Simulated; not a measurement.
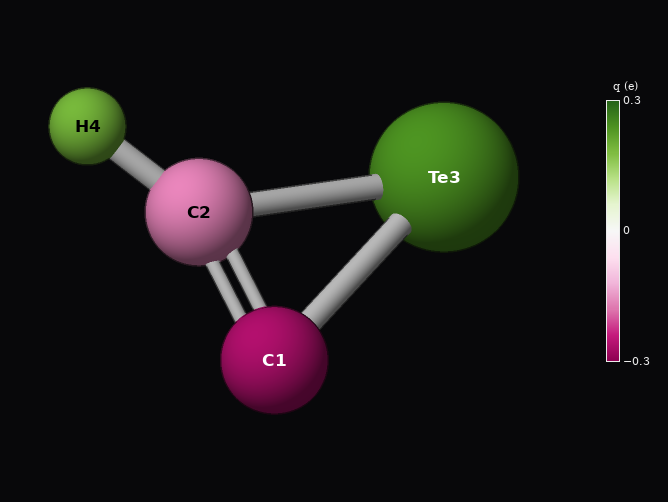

Atoms are coloured by their Mulliken charges. Charge 0, doublet. The geometry was computed by an optimisation with PBE0-D4/def2-TZVP. No frequency run is at hand to confirm it as a minimum. Method: UKS PBE0-D4/def2-TZVP, core potentials on Te.

List the Mulliken charges.

```tsv
atom	value (e)
C1	−0.27
C2	−0.17
Te3	0.24
H4	0.19
```

Mulliken values depend strongly on the basis set and can even reverse the polarity of a bond.

Cost: a run of the PBE0-D4/def2-TZVP relaxation behind this (4 atoms in its input) took 17 s of wall time on 2 threads of Arm Neoverse V2. The host was shared, so the time is rough. The program was a development build.
